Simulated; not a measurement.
Ligand exchange: C4H6O3 + GeH3F → C3H3FO3 + GeH3(CH3)

Species: C4H6O3 (propylene carbonate) `CC1COC(=O)O1`, singlet; GeH3F (fluorogermane) `[F][GeH3]`, singlet; C3H3FO3 `O=C1OCC(F)O1`, singlet; GeH3(CH3) (methyl germane), singlet. The partners trade CH3 for F: C–CH3 and Ge–F bonds give way to C–F and Ge–CH3.

Shapes, held fixed at every level: PBE0-D4/def2-TZVP. Programs: an electronic-structure code. The zero-point and thermal change to 298 K, harmonic and unscaled (PBE0-D4/def2-TZVP), is -3.4 kJ/mol.

```csv
level,kind,ΔH(298 K) (kJ/mol),less CCSD(T)/def2-TZVPP
B3LYP-D4/def2-TZVPP,global hybrid,+86.4,+0.8
BHLYP-D4/def2-TZVPP,global hybrid,+90.2,+4.6
r2SCAN0-D4/def2-TZVPP,global hybrid,+83.0,-2.6
wB97X-V/def2-TZVPP,range-separated hybrid,+85.7,+0.1
B2PLYP/def2-TZVPP,double hybrid,+88.4,+2.8
MP2/def2-SVP,perturbation theory,+94.6,+9.0
MP2/def2-TZVPP,perturbation theory,+92.1,+6.5
CCSD(T)/def2-TZVPP,coupled cluster or CI,+85.6,0.0
```

The highest level, CCSD(T)/def2-TZVPP, gives ΔH(298 K) = +85.6 kJ/mol; the levels span +83.0 to +94.6. The column of differences is taken from that level and isn't an error. No measured value is set beside it here. Relativity is left out for Ge unless named. Correlated rows may include outer-core shells of Ge, which these sets cover unevenly.

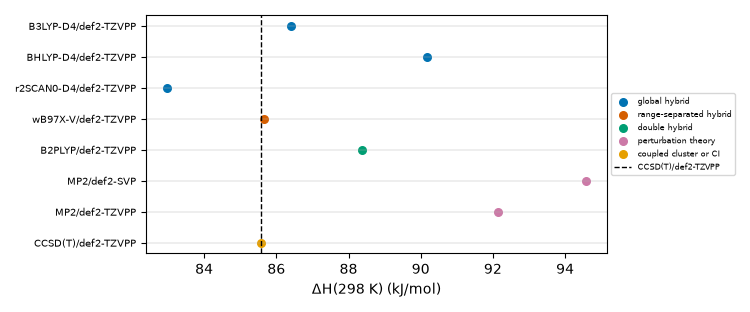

The values of the table, level by level.

Cost: 32 timed runs behind this (inputs of 5 to 13 atoms) took 1.4 s to 5.6 min of wall time each (median 6.3 s), on 2 to 4 threads of AMD EPYC 7R13 or Arm Neoverse V1 (where recorded), plus one NVIDIA H100 GPU for 8 of the runs. Some hosts and some GPUs were shared, and the program was a development build.
